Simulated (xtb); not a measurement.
# C2H7BO2 (SMILES OBCCO) at 3 levels

Aim: a comparison of 3 runs (GFN-FF, GFN0-xTB, GFN1-xTB) of C2H7BO2. 

The calculation is run with xtb 6.7.1.

3 further runs of the same task are left out: 3 set aside as unsound or not needed.

## (1) The structure to begin with

C2H7BO2 has 12 atoms, charge 0, and is taken as a singlet. As SMILES, `OBCCO`. Geometry: optimised at GFN2-xTB. This is one conformer, not always the lowest.

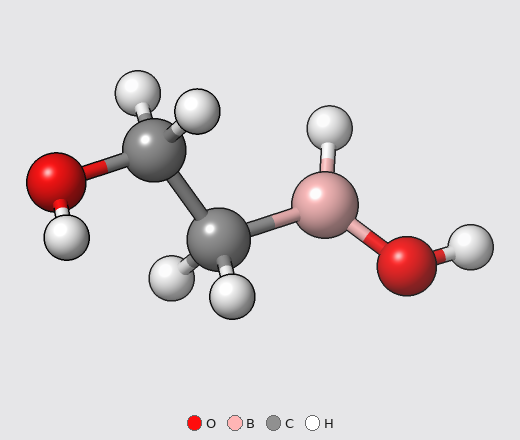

The structure, seen from a chosen angle (oxygen red, boron pink, carbon grey, hydrogen white).

## (2) Energy and gradient at GFN-FF (run 1)

File xtb.inp:

```
$chrg 0
$spin 0
$end
```

File struc.xyz:

```xyz
12
C2H7BO2
O     -2.06898     1.33477    -0.25426
B     -1.37233     0.31653     0.24819
C     -0.02284    -0.07950    -0.49464
C      1.11655    -0.49326     0.43926
O      2.25326    -0.96016    -0.25369
H     -2.89654     1.56520     0.16841
H     -1.73815    -0.28563     1.19897
H     -0.23116    -0.92873    -1.15222
H      0.32102     0.73342    -1.13918
H      0.80473    -1.32399     1.07537
H      1.39200     0.35200     1.08702
H      2.51924    -0.28584    -0.88921
```

Launch:

```sh
$ xtb struc.xyz --grad --gff --input xtb.inp > xtb.out 2> xtb.err
```

The log of the run:

```text
* xtb version 6.7.1
[...]
         ::                     SUMMARY                     ::
         :::::::::::::::::::::::::::::::::::::::::::::::::::::
         :: total energy              -1.575390112413 Eh    ::
         :: gradient norm              0.042304389021 Eh/a0 ::
         ::.................................................::
         :: bond energy               -1.545113163721 Eh    ::
         :: angle energy               0.003237008411 Eh    ::
         :: torsion energy             0.000387955621 Eh    ::
         :: repulsion energy           0.095226435148 Eh    ::
         :: electrostat energy        -0.125226002901 Eh    ::
         :: dispersion energy         -0.004224412538 Eh    ::
         :: HB energy                 -0.000000041355 Eh    ::
         :: XB energy                  0.000000000000 Eh    ::
         :: bonded atm energy          0.000322108921 Eh    ::
         :: external energy            0.000000000000 Eh    ::
         :: add. restraining           0.000000000000 Eh    ::
         :: total charge               0.000000000000 e     ::
[...]
molecular dipole:
                 x           y           z       tot (Debye)
 q only:       -0.404       0.180       0.247       1.288
           -------------------------------------------------
          | TOTAL ENERGY               -1.575390112413 Eh   |
          | GRADIENT NORM               0.042304389021 Eh/α |
           -------------------------------------------------
########################################################################
[WARNING] Runtime exception occurred
-1- gfnff_setup: Could not read topology file.
########################################################################
[...]
```

Standard error:

```text
normal termination of xtb
```

Run time: 0.044 s. Hardware: 1 thread of Intel Xeon Platinum 8488C (Sapphire Rapids), shared host.

## (3) Energy and forces at GFN0-xTB (run 2)

File input.xyz:

```xyz
12

O     -2.06898000     1.33477000    -0.25426000
B     -1.37233000     0.31653000     0.24819000
C     -0.02284000    -0.07950000    -0.49464000
C      1.11655000    -0.49326000     0.43926000
O      2.25326000    -0.96016000    -0.25369000
H     -2.89654000     1.56520000     0.16841000
H     -1.73815000    -0.28563000     1.19897000
H     -0.23116000    -0.92873000    -1.15222000
H      0.32102000     0.73342000    -1.13918000
H      0.80473000    -1.32399000     1.07537000
H      1.39200000     0.35200000     1.08702000
H      2.51924000    -0.28584000    -0.88921000
```

Launch:

```sh
$ xtb input.xyz -c 0 --gfn 0 --grad > xtb.out 2> xtb.err
```

The log of the run, shortened:

```text
* xtb version 6.7.1
[...]
          :  # basis functions                  34          :
[...]
          :  # electrons                        30          :
[...]
 Zeroth order Hamiltonian       ...        0 min,  0.001 sec ( 11.800%)
[...]
         ::                     SUMMARY                     ::
         :::::::::::::::::::::::::::::::::::::::::::::::::::::
         :: total energy             -16.005419061830 Eh    ::
         :: gradient norm              0.016175974124 Eh/a0 ::
         :: HOMO-LUMO gap              5.368316913392 eV    ::
         ::.................................................::
         :: H0 energy                -16.082055362092 Eh    ::
         :: repulsion energy           0.172961479796 Eh    ::
         :: electrostat energy        -0.060708891747 Eh    ::
         :: -> Gsolv                   0.000000000000 Eh    ::
         ::    -> Gsasa                0.000000000000 Eh    ::
         ::    -> Gshift               0.000000000000 Eh    ::
         :: dispersion energy         -0.002449729154 Eh    ::
         :: short-range corr.         -0.033166558633 Eh    ::
         :: add. restraining           0.000000000000 Eh    ::
         :: total charge               0.000000000000 e     ::
         :::::::::::::::::::::::::::::::::::::::::::::::::::::
[...]
        15        2.0000           -0.4148384             -11.2883 (HOMO)
        16                         -0.2175563              -5.9200 (LUMO)
[...]
          | TOTAL ENERGY              -16.005419061830 Eh   |
          | GRADIENT NORM               0.016175974124 Eh/α |
          | HOMO-LUMO GAP               5.368316913392 eV   |
           -------------------------------------------------
[...]
```

Standard error:

```text
normal termination of xtb
```

It took 0.07 s on 1 thread of Intel Xeon Platinum 8488C (Sapphire Rapids), shared host.

## (4) Energy and gradient at GFN1-xTB (run 3)

File .CHRG:

```
0
```

File .UHF:

```
0
```

File struc.tmol:

```
$coord
     -3.909805557328      2.522349739367     -0.480481764447  o
     -2.593327852608      0.598155010228      0.469011126871  b
     -0.043161344686     -0.150233226908     -0.934734130285  c
      2.109973704451     -0.932126308233      0.830081097503  c
      4.258044287574     -1.814439435821     -0.479404620556  o
     -5.473667309024      2.957799330264      0.318248776648  h
     -3.284627463518     -0.539762472977      2.265724931643  h
     -0.436829090968     -1.755045343724     -2.177380235316  h
      0.606639880527      1.385962934323     -2.152738206651  h
      1.520719304270     -2.501978491743      2.032154782639  h
      2.630498765479      0.665183595868      2.054170091991  h
      4.760673642202     -0.540159315463     -1.680363367278  h
$end
```

Launch:

```sh
$ xtb --json --gfn1 --grad -P 1 -- struc.tmol | tee run.log
```

The log of the run, shortened:

```text
* xtb version 6.7.1
[...]
[WARNING] Please study the warnings concerning your input carefully
-1- prog_main_parseArguments: The use of '--gfn1' is discouraged, please use '--gfn 1' next time
########################################################################
[...]
          :  # basis functions                  34          :
[...]
          :  # electrons                        30          :
[...]
          :  Hamiltonian                  GFN1-xTB          :
[...]
          :  net charge                          0          :
          :  unpaired electrons                  0          :
[...]
   *** convergence criteria satisfied after 10 iterations ***
[...]
         ::                     SUMMARY                     ::
         :::::::::::::::::::::::::::::::::::::::::::::::::::::
         :: total energy             -18.841272338185 Eh    ::
         :: gradient norm              0.027194451236 Eh/a0 ::
         :: HOMO-LUMO gap              5.999694294046 eV    ::
         ::.................................................::
         :: SCC energy               -19.010293455495 Eh    ::
         :: -> electrostatic           0.081391900530 Eh    ::
         :: repulsion energy           0.172182449977 Eh    ::
         :: dispersion energy         -0.003161332668 Eh    ::
         :: halogen bond corr.         0.000000000000 Eh    ::
         :: add. restraining           0.000000000000 Eh    ::
         :: total charge               0.000000000000 e     ::
         :::::::::::::::::::::::::::::::::::::::::::::::::::::
[...]
        15        2.0000           -0.4417295             -12.0201 (HOMO)
        16                         -0.2212448              -6.0204 (LUMO)
[...]
          | TOTAL ENERGY              -18.841272338185 Eh   |
          | GRADIENT NORM               0.027194451236 Eh/α |
          | HOMO-LUMO GAP               5.999694294046 eV   |
           -------------------------------------------------
[...]
```

Standard error:

```text
normal termination of xtb
```

It took 0.07 s on 1 thread of Intel Xeon Platinum 8488C (Sapphire Rapids), shared host.

## (5) The series

| run | level | energy (Eh) | dipole moment (D) | dispersion energy (kJ/mol) | largest force (eV/Å) | wall time |
| --- | --- | --- | --- | --- | --- | --- |
| 1 | GFN-FF | -1.575390 | 1.29 | -11.09 | 1.029 | 0.044 s |
| 2 | GFN0-xTB | -16.005419 | 2.85 | -6.43 | 0.576 | 0.07 s |
| 3 | GFN1-xTB | -18.841272 | 3.44 | -8.30 | 1.042 | 0.07 s |

## (6) What came out

| quantity | value |
| --- | --- |
| run 3: total energy | -18.84127 Eh |
| run 3: dipole moment | 3.44 D |
| run 3: HOMO energy | -12.02 eV |
| run 3: LUMO energy | -6.02 eV |
| run 3: HOMO–LUMO gap | 6.00 eV |
| run 3: dispersion energy | -8.30 kJ/mol |
| run 3: largest force on an atom | 1.042 eV/Å |

What this shows: The dipole moment (its size) runs from 1.29 D (GFN-FF) to 3.44 D (GFN1-xTB). Force-field and semi-empirical energies have zeros of their own, so their totals don't compare. All runs together took 0.18 s, the longest 0.07 s.
